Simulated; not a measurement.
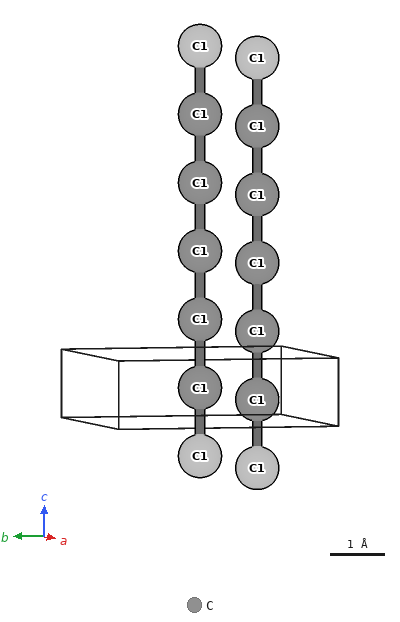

Figure 1. The structure (ball-and-stick view of the cell of the calculation, repeated 2 × 1 × 5, seen at an oblique angle; neighbours outside the cell are drawn fainter; atoms are numbered from 1 in the order of the input). An atom can appear more than once, as a periodic image.

# What a change does: single-point calculation on C

System: C (P4/mmm, 1 atom in the cell).
Method of run A: Hartree–Fock for a periodic cell, built-in PAW, no spin polarisation.

The structure was built on a prototype by a generator; it need not be a known phase. Text and figures count atoms from 1; the logs count them from 0 in places.

### Input file, run A
```yaml
crystal:
  lattice:
    - [4.25517, 0.0, 0.0]
    - [0.0, 4.25517, 0.0]
    - [0.0, 0.0, 1.28229]
  atoms:
    - { symbol: C, position: [0.5, 0.5, 0.5] }
hamiltonian:
  xc: hf
  pseudopotentials: { kind: paw }
kpoints:
  mp_grid: { grid: [3, 3, 10] }
scf:
  occupations: { method: fermi_dirac, width: 0.05 }
output:
  forces: true
  stress: true
  eigenvalues: true
  write_density: true
  write_potential: true
  elf: true
  volumetric_format: npy
```

Hardware: 1 × NVIDIA H100 80GB HBM3, 2 threads of AMD EPYC (Zen 3), 1656 GiB of memory available, shared host.

### Output, shortened to warnings, some set-up lines, iterations and results (run A)
```
Warning: output.stress: scf.convergence.dr2_threshold = 1e-7 eV (the SCF's general default) is looser than the 1e-10 eV advised for a printed stress (1e-10 eV for each atom of the cell: 1). What an SCF threshold leaves in a stress goes as its square root, and in the free energy as the threshold itself, and one threshold admits the most on a small cell: of the crystals measured, under no hybrid …
Warning: output.stress: scf.exx.energy_threshold = 1e-6 eV is looser than the 1e-8 eV advised for a stress under a hybrid functional (1e-8 eV for each atom of the cell: 1). Every SCF of the exchange loop can meet its threshold on dr2 while the loop round them stops early: no threshold on dr2 bounds what that leaves in the stress. Set scf.exx.energy_threshold to 1e-8 eV or tighter. The threshold …
Basis set: ecut = 420 eV, 445 PW (Γ)
Symmetry: 16 space group operations
k-points: 18 of 90
Initial density: superposition of atomic densities (neutral atoms: chi_scale 0, normalization atom), corrected by the library's trained network
[...]
SCF iter   1: F=—  HF=-244.771116 eV  |F-HF|=—  |Δ(HF+E_count)|=         —  Δρ=7.94e-3  dr2=8.58e-3  ethr=1.77e-3  ⟨swp⟩=8.2  Hψ=583  notcnv=0
SCF iter   2: F=—  HF=-244.768432 eV  |F-HF|=—  |Δ(HF+E_count)|=   2.68e-3  Δρ=3.94e-3  dr2=1.53e-3  ethr=2.14e-4  ⟨swp⟩=3.1  Hψ=252  notcnv=0  defer=1
SCF iter   3: F=—  HF=-244.767842 eV  |F-HF|=—  |Δ(HF+E_count)|=   5.90e-4  Δρ=3.95e-4  dr2=3.25e-5  ethr=8.36e-7  ⟨swp⟩=2.0  Hψ=409  notcnv=0
SCF iter   4: F=-244.767833 eV  HF=-244.767833 eV  |F-HF|=7.81e-8  |Δ(HF+E_count)|=   9.78e-6  Δρ=4.02e-5  dr2=9.75e-8  ethr=8.13e-7  ⟨swp⟩=2.0  Hψ=300  notcnv=0
SCF 1 converged in 4 iterations: F = -244.767833 eV  dr2 = 9.75e-8
[... 14 lines ...]
SCF iter   1: F=—  HF=-244.548859 eV  |F-HF|=—  |Δ(HF+E_count)|=         —  Δρ=5.73e-5  dr2=3.45e-7  ethr=6.13e-7  ⟨swp⟩=2.8  Hψ=237  notcnv=0
SCF iter   2: F=—  HF=-244.548859 eV  |F-HF|=—  |Δ(HF+E_count)|=   1.17e-9  Δρ=3.26e-5  dr2=1.02e-7  ethr=7.76e-9  ⟨swp⟩=2.3  Hψ=154  notcnv=0
SCF iter   3: F=—  HF=-244.548859 eV  |F-HF|=—  |Δ(HF+E_count)|=   5.95e-8  Δρ=8.45e-6  dr2=2.45e-8  ethr=2.53e-9  ⟨swp⟩=3.0  Hψ=180  notcnv=0
SCF iter   4: F=-244.548859 eV  HF=-244.548859 eV  |F-HF|=4.82e-10  |Δ(HF+E_count)|=   8.76e-9  Δρ=1.37e-6  dr2=6.49e-10  ethr=4.35e-10  ⟨swp⟩=2.1  Hψ=146  notcnv=0
SCF 4 converged in 4 iterations: F = -244.548859 eV  dr2 = 6.49e-10
  Residual-converged pass: ⟨swp⟩=2.8  Hψ=158  notcnv=0  max |occ|·‖R‖ = 2.4e-6 eV (tolerance 2.4e-6 eV)  dr2=6.68e-10  dr2_onsite=1.07e-11  max |Δocc| = 0.0e0
hybrid outer 3: dexx = +3.999e-7 eV, tail = 3.96e-8 eV, Δε = 1.06e-3 eV (about 1.15e-4 eV left of the loop's levels), ΔF = 7.10e-30 eV/Å (tail 8.97e-30)
hybrid SCF converged: 3 outer / 16 inner (+4 warm-up), last move |dexx| = 4.00e-7 eV, tail = 3.96e-8 eV
Stability not checked: this state was not tested for a lower state beside it, because the functional holds exact exchange (a hybrid, or Hartree-Fock), whose exchange loop this test does not read (fock_operator; see scf.lower_state_search)
Free energy (F): -244.548859 eV
Frozen-core exchange: fock
Harris-Foulkes:  -244.548859 eV  (|F-HF|=4.82e-10)
Internal energy: -244.548859 eV  (E = F + TS)
E sigma→0 (E₀):  -244.548859 eV
Fermi energy:    0.068965 eV
--- Per-component energies (eV) ---
  E_band       = -61.233284
  E_kinetic    = 86.392297
  E_local      = -264.906671  (includes V_loc(G=0)·N_el)
  E_nonlocal   = 26.205328
  E_hartree    = 88.551932
  E_xc         = 0.000000
  E_vxc        = 0.000000  (∫ρ·V_xc dr)
  E_exx        = -40.796115  (= α·E_x^exact, valence–valence)
  E_paw        = -99.153274  (= ΣΔE_a)
  E_vpaw       = -4.435320  (= ΣTr[D̂ρ^β])
  E_aug_tail   = 0.000007  (compensation charges beyond the density's cutoff)
  E_ewald      = -40.781941
  E_core_change = -0.060420  (= ΣΔE_core)
  E_smearing   = -0.000000  (= −TS)
  E_closure    = -0.000001  (closes the sum)
  Σ components = -244.548859   (vs F -244.548859, Δ=0.00e0)
--- Forces (eV/Å), atoms counted from 1 ---
  atom   1  C      0.00000000     0.00000000     0.00000000
  max |Σ_I F_I| component: 7.10e-30 eV/Å
--- Stress (GPa, compression-positive) ---
        0.287371       0.000000       0.000000
        0.000000       0.287371       0.000000
        0.000000       0.000000     -18.418712
  P = ⅓ Tr σ = -5.9480 GPa (-59.480 kbar)
```

Run B used a changed input.

### The two runs side by side

```csv
quantity,run A,run B
outcome,converged,converged
free energy per atom (eV),−244.5489,−250.2876
gap on the mesh (eV),0.00,0.00
pressure (GPa),−5.95,−5.58
largest force (eV/Å),0.000,0.000
SCF iterations,20,14
irreducible k-points,18,18
plane waves at Γ,445,581
wall time (shared host),50 s,65 s
```

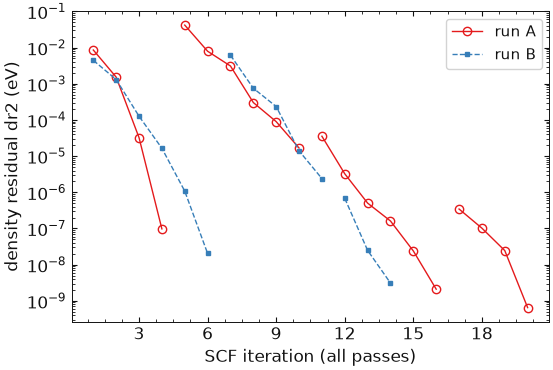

Figure 2. Convergence of the two runs: density residual dr2 against the SCF iteration. A break in a curve parts two SCF passes. Run A takes 20 iterations in all, and run B takes 14.

What was changed in the input?

The change (lines with − go, lines with + come):
```diff
-  xc: hf
+  xc: r2scan50
```

The total energies belong to different methods, so their difference says nothing on which is more stable or more accurate. The pressure goes from −5.95 to −5.58 GPa. The functional changes from hf to r2scan50. The SCF takes 14 iterations against 20. The default cutoff goes from 420 to 500 eV with the change. The plane waves at Γ go from 445 to 581.

### Output, shortened to warnings, some set-up lines, iterations and results (run B)
```
Warning: output.stress: scf.convergence.dr2_threshold = 1e-7 eV (the SCF's general default) is looser than the 1e-10 eV advised for a printed stress (1e-10 eV for each atom of the cell: 1). What an SCF threshold leaves in a stress goes as its square root, and in the free energy as the threshold itself, and one threshold admits the most on a small cell: of the crystals measured, under no hybrid …
Warning: output.stress: scf.exx.energy_threshold = 1e-6 eV is looser than the 1e-8 eV advised for a stress under a hybrid functional (1e-8 eV for each atom of the cell: 1). Every SCF of the exchange loop can meet its threshold on dr2 while the loop round them stops early: no threshold on dr2 bounds what that leaves in the stress. Set scf.exx.energy_threshold to 1e-8 eV or tighter. The threshold …
WARN: The input density's exchange-correlation potential varies sharply where the density is thin. Do not read a vacuum level from v_tot or v_xc, or from such a field of the output density. On a cell that repeats whose density bears no net charge and no dipole along the vacuum's axis use v_es (v_loc + v_h of the components); under efield.dipole_correction with no amplitude use v_es + v_field, …
Basis set: ecut = 500 eV, 581 PW (Γ), exchange–correlation on 128×128×40 points (64 copies of the dense FFT grid, shifted against one another)
Symmetry: 16 space group operations
k-points: 18 of 90
Initial density: superposition of atomic densities (neutral atoms: chi_scale 0, normalization atom), corrected by the library's trained network
[...]
SCF iter   1: F=—  HF=-250.746223 eV  |F-HF|=—  |Δ(HF+E_count)|=         —  Δρ=6.71e-3  dr2=4.45e-3  dr2_τ=1.90e-1  ethr=1.77e-3  ⟨swp⟩=8.7  Hψ=600  notcnv=0
SCF iter   2: F=—  HF=-250.756725 eV  |F-HF|=—  |Δ(HF+E_count)|=   1.05e-2  Δρ=3.74e-3  dr2=1.31e-3  dr2_τ=1.09e-4  ethr=1.11e-4  ⟨swp⟩=4.0  Hψ=317  notcnv=0
SCF iter   3: F=—  HF=-250.757792 eV  |F-HF|=—  |Δ(HF+E_count)|=   1.07e-3  Δρ=8.12e-4  dr2=1.27e-4  dr2_τ=8.39e-6  ethr=3.13e-6  ⟨swp⟩=2.0  Hψ=456  notcnv=0
SCF iter   4: F=—  HF=-250.757752 eV  |F-HF|=—  |Δ(HF+E_count)|=   3.94e-5  Δρ=3.19e-4  dr2=1.65e-5  dr2_τ=4.89e-7  ethr=3.13e-6  ⟨swp⟩=2.0  Hψ=144  notcnv=0
SCF iter   5: F=—  HF=-250.757749 eV  |F-HF|=—  |Δ(HF+E_count)|=   3.63e-6  Δρ=8.87e-5  dr2=1.08e-6  dr2_τ=5.10e-8  ethr=4.12e-7  ⟨swp⟩=2.2  Hψ=147  notcnv=0
[... 7 lines ...]
SCF 2 stopped early in 5 iterations: F = -250.287561 eV  dr2 = 2.40e-6
SCF iter   1: F=—  HF=-250.287619 eV  |F-HF|=—  |Δ(HF+E_count)|=         —  Δρ=6.65e-5  dr2=6.81e-7  dr2_τ=1.58e-7  ethr=2.21e-6  ⟨swp⟩=2.9  Hψ=259  notcnv=0
SCF iter   2: F=—  HF=-250.287619 eV  |F-HF|=—  |Δ(HF+E_count)|=   2.01e-7  Δρ=1.47e-5  dr2=2.48e-8  dr2_τ=5.47e-9  ethr=1.62e-8  ⟨swp⟩=2.9  Hψ=179  notcnv=0
SCF iter   3: F=-250.287619 eV  HF=-250.287619 eV  |F-HF|=1.96e-9  |Δ(HF+E_count)|=   9.74e-8  Δρ=4.28e-6  dr2=3.10e-9  dr2_τ=1.54e-9  ethr=1.87e-10  ⟨swp⟩=3.8  Hψ=328  …
SCF 3 converged in 3 iterations: F = -250.287619 eV  dr2 = 3.10e-9
  Residual-converged pass: ⟨swp⟩=2.1  Hψ=145  notcnv=0  max |occ|·‖R‖ = 2.0e-6 eV (tolerance 2.4e-6 eV)  dr2=3.10e-9  dr2_τ=1.55e-9  dr2_onsite=9.86e-11  max |Δocc| = 0.0e0
hybrid outer 2: dexx = +2.517e-7 eV, tail = 2.42e-8 eV, Δε = 2.49e-3 eV (about 1.19e-4 eV left of the loop's levels)
WARN: The input density's exchange-correlation potential varies sharply where the density is thin. Do not read a vacuum level from v_tot or v_xc, or from such a field of the output density. On a cell that repeats whose density bears no net charge and no dipole along the vacuum's axis use v_es …
hybrid SCF converged: 2 outer / 8 inner (+6 warm-up), last move |dexx| = 2.52e-7 eV, tail = 2.42e-8 eV
[...]
```

For both runs: The k-point mesh is coarse for a cell of this size, so the results may not be converged. For run A: Warnings: the exchange loop's threshold is looser than advised for the stress; the SCF threshold is looser than advised for the printed stress. Points of doubt noted for this run: forces on files of another functional. For run B: Warnings: the exchange loop's threshold is looser than advised for the stress; the SCF threshold is looser than advised for the printed stress; the exchange-correlation potential is rough where the density is thin.
